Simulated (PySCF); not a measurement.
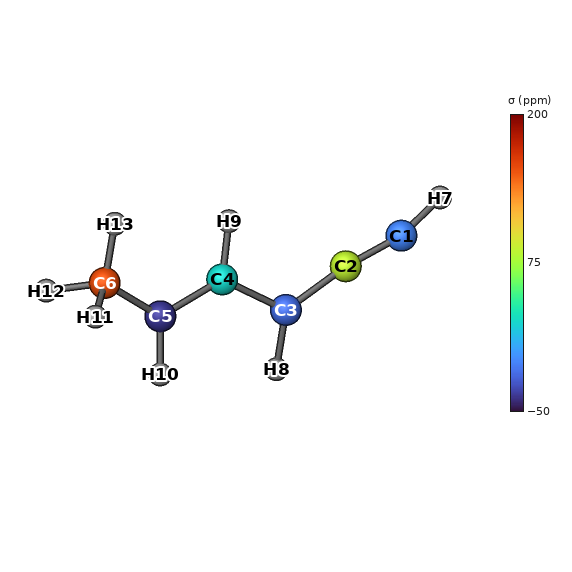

Atoms are coloured by their isotropic NMR shieldings (C only, the others grey). The species has charge +1 and is a spin singlet. Geometry: a frame of a GFN2-xTB molecular-dynamics simulation, not a minimum. Level of theory: GIAO PBE0/pcSseg-1 NMR shielding, non-relativistic, gas phase (PySCF 2.14.0).

Give the isotropic NMR shieldings of the C atoms atom by atom.

```csv
atom,σ (ppm)
C1,−7.1
C2,86.0
C3,−16.0
C4,25.6
C5,−36.3
C6,153.2
```

The PBE0/pcSseg-1 NMR shielding run behind this (13 atoms in its input) took 30 s (wall time) on one thread (processor not recorded).
